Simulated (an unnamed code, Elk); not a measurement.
**How far do independent atoms describe LuSc3?**

The structure of LuSc3 used here is made up (a known structure type with other elements) and was relaxed beforehand with PBE. The aim is the Fourier transform of its all-electron density, F(hkl), set beside the sum over free spherical atoms that refinements use.

Calculated with Elk 11.2.3 (patched build); DFT, PBE, all-electron APW+lo, Dirac cores, scalar-relativistic bands, static density, no spin.

The structure was built from a prototype and need not be the compound's stable phase.

## Step 1: Set-up

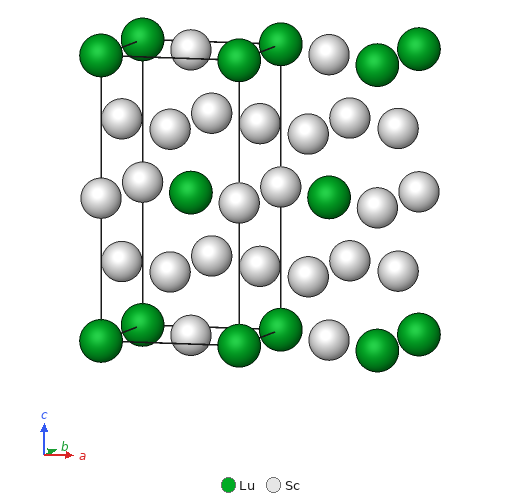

Start, viewed slightly off an axis; lutetium green, scandium white. 2×1×1 cells are drawn. This picture shows the conventional cell, with its axes. Some periodic images of atoms are drawn too.

## Step 2: Ground state and structure factors

An all-electron density is needed, since X-rays see the cores too. Task 0 finds the density and task 195 Fourier-transforms it; tshift is off so that phases refer to the origin typed.

Contents of elk.in:

```
tasks
  0
  195

xctype
  20

spinpol
  .false.

rgkmax
  7.0

gmaxvr
  14.0

lmaxo
  7

lmaxapw
  8

swidth
  0.002

tshift
  .false.

ramdisk
  .false.

hmaxvr
  5.5

maxscl
  120

epspot
  1e-06

sppath
  './'

avec
  -4.43252437253 4.43252437253 8.82978333682
  4.43252437253 -4.43252437253 8.82978333682
  4.43252437253 4.43252437253 -8.82978333682

atoms
  2
  'Lu.in'
  1
  -0.0000000000 0.0000000000 0.0000000000   0.000000 0.000000 0.000000
  'Sc.in'
  3
  0.5000000000 0.5000000000 0.0000000000   0.000000 0.000000 0.000000
  0.2500000000 0.7500000000 0.5000000000   0.000000 0.000000 0.000000
  0.7500000000 0.2500000000 0.5000000000   0.000000 0.000000 0.000000

ngridk
  7 7 7
```

Started as:

```
OMP_NUM_THREADS=4 elk
```

Numbers of over 12 decimals in the logs are rounded to 6 here.

Output:

```text
┌─────────────────────────┐
│ Elk code version 11.2.3 │
└─────────────────────────┘

All units are atomic (Hartree, Bohr, etc.)

┌─────────────────────────────────────────────────┐
│ Ground-state run starting from atomic densities │
└─────────────────────────────────────────────────┘

Lattice vectors :
  -4.432524373       4.432524373       8.829783337
   4.432524373      -4.432524373       8.829783337
   4.432524373       4.432524373      -8.829783337

Reciprocal lattice vectors :
  0.7386668152E-17  0.7087592508      0.3557949877
  0.7087592508      0.7386668152E-17  0.3557949877
  0.7087592508      0.7087592508      0.3523760589E-17

Unit cell volume      :    693.9246307
Brillouin zone volume :   0.3574598774

Muffin-tin inner radius fraction :   0.1000000000E-01

Nuclei treated as point charges

Species : 1 (Lu)
 parameters loaded from : Lu.in
 name : lutetium
 nuclear charge    :   -71.00000000
 electronic charge :    71.00000000
 atomic mass :    318945.3298
 muffin-tin radius :    2.800000000
 number of radial points in muffin-tin :   1393
 inner part over the whole radius :   0.9962478555E-02
 number on inner part of muffin-tin    :    999
 approximate nuclear radius :   0.9954169502E-04
 number of mesh points to nuclear radius :    517
 atomic positions (lattice), magnetic fields (Cartesian) :
  1 :   0.00000000  0.00000000  0.00000000    0.00000000  0.00000000  0.00000000

Species : 2 (Sc)
 parameters loaded from : Sc.in
 name : scandium
 nuclear charge    :   -21.00000000
 electronic charge :    21.00000000
 atomic mass :    81949.61073
 muffin-tin radius :    2.400000000
 number of radial points in muffin-tin :    993
 inner part over the whole radius :   0.9898716403E-02
 number on inner part of muffin-tin    :    698
 approximate nuclear radius :   0.6711386133E-04
 number of mesh points to nuclear radius :    323
 atomic positions (lattice), magnetic fields (Cartesian) :
  1 :   0.50000000  0.50000000  0.00000000    0.00000000  0.00000000  0.00000000
  2 :   0.25000000 -0.25000000  0.50000000    0.00000000  0.00000000  0.00000000
  3 :  -0.25000000  0.25000000  0.50000000    0.00000000  0.00000000  0.00000000

Total number of atoms per unit cell :    4
Total muffin-tin volume :    265.6698299
 ratio of muffin-tin to unit cell volume :   0.3828511313

Spin treatment :
 spin-unpolarised

Number of Bravais lattice symmetries :   16
Number of crystal symmetries         :   16
Crystal has inversion symmetry
Real symmetric eigensolver will be used

k-point grid :      7     7     7
k-point offset :    0.000000000       0.000000000       0.000000000
k-point set is reduced with full crystal symmetry group
Total number of k-points :       40

Muffin-tin radius times maximum |G+k| :    7.000000000
 using average radius
Maximum |G+k| for APW functions       :    2.800000000
Maximum (1/2)|G+k|²                   :    3.920000000
Maximum |G| for potential and density :    14.00000000
Constant for pseudocharge density :   10
 order of it for each species :   17  17
 order of it for pair densities of each species (exact exchange by exxq0 0: 18) :   12   9
Radial integration step length :    1

G-vector grid sizes :     49    49    49
Number of G-vectors :    32143

Maximum angular momentum used for
 APW functions            :    8
 outer part of muffin-tin :    7
 inner part of muffin-tin :    2

Total nuclear charge    :   -134.0000000
Total core charge       :    76.00000000
Total valence charge    :    58.00000000
Total excess charge     :    0.000000000
Total electronic charge :    134.0000000

Effective Wigner radius, rₛ :    1.073263348

Number of empty states         :     16
Total number of valence states :     46
Total number of core states    :     76

Third-order local-orbitals added for an l without core states : T
Total number of local-orbitals :     88

Exchange-correlation functional :     20     0     0
 Perdew-Burke-Ernzerhof, Phys. Rev. Lett. 77, 3865 (1996)
 gradient requirement :    1
[...]
Madelung                    :     -20872.716533369
 xc potential                :     -536.58680526055
 exchange                    :     -412.20954560217
 correlation                 :     -6.904658
 electron entropic           :    -0.23824995729728E-02
 total energy                :     -16874.549778674

Density of states at Fermi energy :    176.2102294
 (states/Hartree/unit cell)

Estimated indirect band gap :   0.1506798922E-02
 from k-point 29 to k-point 37
Estimated direct band gap   :   0.5559147170E-02
 at k-point 13

Charges :
 core                        :    76.00000000
 valence                     :    58.00000000
 interstitial                :    7.795829463
 muffin-tins (core leakage)
  species : 1 (Lu)
   atom 1                    :    69.09447736     (  0.3506403345E-06)
  species : 2 (Sc)
   atom 1                    :    19.04366153     ( -0.2162971704E-06)
[...]
total in muffin-tins        :    126.2041705
 total calculated charge     :    133.9999939
 total charge                :    134.0000000
 error                       :   0.6054597350E-05

RMS change in Kohn-Sham potential (target) :   0.2458805447     (  0.1000000000E-05)
Absolute change in total energy (target)   :   0.2547561385     (  0.1000000000E-03)

[... loops 3 to 15 left out ...]

┌──────────────────┐
│ Loop number : 16 │
└──────────────────┘

Energies :
 Fermi                       :     0.212473
 sum of occupied eigenvalues :     -10259.764226866
 electron kinetic            :      18567.153877960
 core electron kinetic       :      17908.110209123
 Coulomb                     :     -35021.453620135
 Coulomb potential           :     -28279.701399019
 nuclear-nuclear             :     -1405.4469598789
 electron-nuclear            :     -38978.859691222
 Hartree                     :      5362.8530309661
 Madelung                    :     -20881.602920625
 xc potential                :     -547.21670580670
 exchange                    :     -412.60640875439
 correlation                 :     -6.907285
 electron entropic           :    -0.24516334841507E-02
 total energy                :     -16873.815887102

Density of states at Fermi energy :    179.1191196
 (states/Hartree/unit cell)

Estimated indirect band gap :   0.1745677132E-03
 from k-point 3 to k-point 33
Estimated direct band gap   :   0.3593845467E-02
 at k-point 13

Charges :
 core                        :    76.00000000
 valence                     :    58.00000000
 interstitial                :    7.488812750
 muffin-tins (core leakage)
  species : 1 (Lu)
[...]
species : 2 (Sc)
[...]
total in muffin-tins        :    126.5111872
 total calculated charge     :    133.9999971
 total charge                :    134.0000000
 error                       :   0.2872882590E-05

RMS change in Kohn-Sham potential (target) :   0.3737635705E-06 (  0.1000000000E-05)
Absolute change in total energy (target)   :   0.6412461153E-04 (  0.1000000000E-03)

Convergence targets achieved

┌──────────────────┐
│ Loop number : 17 │
└──────────────────┘

Energies :
 Fermi                       :     0.212473
 sum of occupied eigenvalues :     -10259.764223829
 electron kinetic            :      18567.153863307
 core electron kinetic       :      17908.110204902
 Coulomb                     :     -35021.453600061
 Coulomb potential           :     -28279.701385469
 nuclear-nuclear             :     -1405.4469598789
 electron-nuclear            :     -38978.859664904
 Hartree                     :      5362.8530247218
 Madelung                    :     -20881.602907327
 xc potential                :     -547.21670166756
 exchange                    :     -412.60640772855
 correlation                 :     -6.907285
 electron entropic           :    -0.24516332814249E-02
 total energy                :     -16873.815880647

Density of states at Fermi energy :    179.1191041
 (states/Hartree/unit cell)

Estimated indirect band gap :   0.1745673211E-03
 from k-point 3 to k-point 33
Estimated direct band gap   :   0.3593835057E-02
 at k-point 13

Charges :
 core                        :    76.00000000
 valence                     :    58.00000000
 interstitial                :    7.488813125
 muffin-tins (core leakage)
  species : 1 (Lu)
[...]
species : 2 (Sc)
   atom 1                    :    19.07979668     ( -0.2163379147E-06)
   atom 2                    :    19.08125260     ( -0.2163374777E-06)
   atom 3                    :    19.08125260     ( -0.2163374777E-06)
 total in muffin-tins        :    126.5111869
 total calculated charge     :    133.9999971
 total charge                :    134.0000000
 error                       :   0.2872901234E-05

┌──────────────────────────────┐
│ Self-consistent loop stopped │
└──────────────────────────────┘

Wrote STATE.OUT
```

Wall time 33 s (4 threads of Arm Neoverse V2, shared host); peak memory 0.22 GiB.

SFACRHO.OUT:

```text

h k l indices transformed by vhmat matrix:
   1.000000000       0.000000000       0.000000000    
   0.000000000       1.000000000       0.000000000    
   0.000000000       0.000000000       1.000000000    

      h      k      l  multipl.   |H|            Re(F)            Im(F)           |F|

      0      0      0      1   0.0000000       134.00000      0.14825008E-15   134.00000    
     -1     -1      1      2  0.71158998       48.154007      0.79900795E-14   48.154007    
      1      0      0      8  0.79305091       47.772739      0.24075347E-14   47.772739    
      0      0      1      4   1.0023369       46.726316     -0.10058160E-13   46.726316    
      0      2     -1      8   1.2292435       107.31895     -0.92898239E-14   107.31895    
     -2     -1      2      8   1.2812690       45.203816     -0.48150694E-14   45.203816    
     -1      1      1      4   1.4175185       103.09352      0.96647812E-14   103.09352    
     -2     -2      2      2   1.4231800       102.97548      0.29233585E-15   102.97548    
      0     -2      2      8   1.5861018       43.363835     -0.14439771E-13   43.363835    
      1      0     -2     16   1.6242809       43.121297      0.24075347E-14   43.121297    
      3      1     -2      8   1.7407241       42.378168     -0.70460065E-14   42.378168    
      1      2     -3     16   1.9107614       41.281505      0.48150694E-14   41.281505    
     -2     -3      3      8   1.9149651       41.258462     -0.72226041E-14   41.258462    
     -2      2      0      4   2.0046739       90.348780      0.22428543E-16   90.348780    
     -1     -3      3      8   2.0086811       90.255706      0.29922847E-13   90.255706    
     -3      1      1      8   2.1272230       39.886173     -0.15326517E-13   39.886173    
      3      3     -3      2   2.1347699       39.838355      0.24631183E-13   39.838355    
     -1      2      1      8   2.1558402       39.711189      0.24075347E-14   39.711189
```

Elk indexes on the primitive cell of elk.in and gives |H| = 4π sin θ/λ in inverse bohr. Below, one row stands for each form hkl of the conventional cell (m members, Friedel mates merged), F is for one primitive cell and the density is static (no thermal factor). Free-atom factors are Waasmaier and Kirfel's, and R is Σm||F|−|F'||/Σm|F|.

```
hkl   m  sin θ/λ (Å⁻¹)  abs F, DFT  neutral atoms   diff.
002   2          0.107      48.154         48.236  -0.081
101   8          0.119      47.773         47.848  -0.075
110   4          0.151      46.726         46.776  -0.050
112   8          0.185     107.319        107.853  -0.534
103   8          0.193      45.204         45.246  -0.042
200   4          0.213     103.094        103.484  -0.390
004   2          0.214     102.975        103.354  -0.379
202   8          0.238      43.364         43.453  -0.090
211  16          0.244      43.121         43.220  -0.099
114   8          0.262      42.378         42.498  -0.120
213  16          0.287      41.282         41.422  -0.140
105   8          0.288      41.258         41.395  -0.136
220   4          0.301      90.349         90.374  -0.025
204   8          0.302      90.256         90.288  -0.033
222   8          0.320      39.886         40.033  -0.147
006   2          0.321      39.838         39.985  -0.147
301   8          0.324      39.711         39.849  -0.138
310   8          0.337      39.167         39.301  -0.134
312  16          0.354      83.207         83.265  -0.058
116   8          0.355      83.077         83.132  -0.055
303   8          0.358      38.288         38.421  -0.133
215  16          0.358      38.268         38.400  -0.132
```

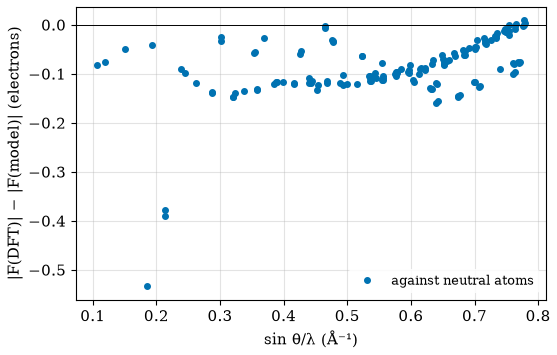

Difference between the calculated structure factors and the independent-atom ones.

## Step 3: The highest occupied states alone

An energy window below the Fermi level keeps the highest occupied states, to see at which angles they scatter; shallow core shells can lie inside it and anion s states outside. No new self-consistency is needed.

Edit elk.in of step 2 so:

```diff
@@ -1,3 +1,2 @@
 tasks
-  0
   195
@@ -40,2 +39,5 @@
 
+wsfac
+  -0.228520 0.512470
+
 sppath
```

Started as:

```
OMP_NUM_THREADS=4 elk
```

Output:

```text
┌─────────────────────────────────┐
│ Elk code version 11.2.3 started │
└─────────────────────────────────┘

Info(readinput): the functional depends on the density's gradient
 muffin-tin radial points multiplied by    2.00000
 (not where nrmtscf is given)

┌────────────────────┐
│ Current task : 195 │
└────────────────────┘

Info(sfacrho): density structure factors written to SFACRHO.OUT

 Energy window :  -0.2285200000      0.5124700000

┌──────────────────┐
│ Elk code stopped │
└──────────────────┘
```

The job ended after 9.5 s (4 threads; peak memory 0.16 GiB; 13 s of CPU time).

States within 12 eV below the Fermi level hold 26.00 electrons; any levels below the window count with the cores. Their amplitudes can exceed the total, where window and core parts have opposite phase:

```
hkl  sin θ/λ (Å⁻¹)  abs F, window  abs F, all
002          0.107         12.931      48.154
101          0.119         12.725      47.773
110          0.151         12.188      46.726
112          0.185         12.705     107.319
103          0.193         11.441      45.204
200          0.213         11.953     103.094
004          0.214         11.942     102.975
202          0.238         10.524      43.364
211          0.244         10.400      43.121
114          0.262         10.022      42.378
```

(Continued in part 2 of 2.)

[Logs are printed without paths, hosts, clocks, repeated set-up lines and the standing remarks that a program may print on its own settings, such as how far it seeks lower states.]

[Hosts, paths, dates, database ids (printed as entryN), source tags and the programs' standing remarks are cut or masked in the printed files.]
